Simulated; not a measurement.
| atom | x (Å) | y (Å) | z (Å) |
| --- | --- | --- | --- |
| K | -0.0718 | 0.4180 | -2.6306 |
| F | 1.0605 | 0.6306 | 0.1924 |
| C | 0.0167 | -0.0968 | 0.6066 |
| F | -1.0885 | 0.5655 | 0.2467 |
| F | 0.0337 | -1.2370 | -0.0948 |
| H | 0.0495 | -0.2803 | 1.6797 |

Geometry: PBE0-D4/def2-TZVP.

Computed with RKS PBE0-D4/def2-TZVPPD.

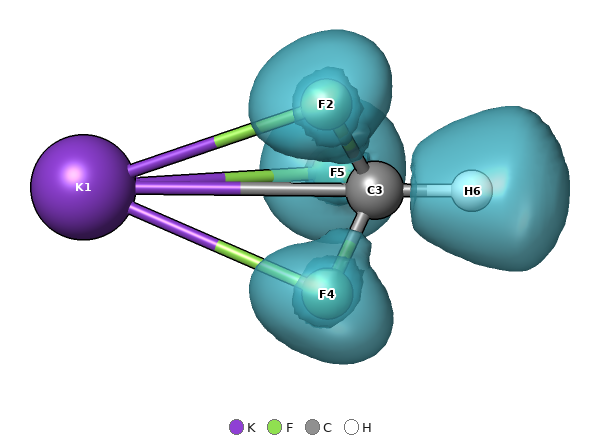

CHF3K (charge +1). Isosurface of the electron localisation function at 0.75 (cyan), seen across its widest extent. Core shells and regions of very low density are left out.

### What do the ELF domains correspond to?

At this value the surface marks out one region around a hydrogen nucleus and three regions on F in which the atom's valence shell and bonds are merged.

Values along some short contacts:
C–F (1.34 Å): the ELF peaks at about 0.80 between the atoms, as expected for a shared but strongly polarised pair. K–F (3.03 Å): the ELF is about 0 at the midpoint: an ionic contact with no shared pair.

Cost: the PBE0-D4/def2-TZVPPD run behind this (6 atoms in its input) took 2 s of wall time on 4 threads of Arm Neoverse V2. Command: `dft run in.yaml --threads 4 --pin off --events-out ev --progress --plain --max-ram 9574MiB`. The host was shared with other jobs. The program was a development build.
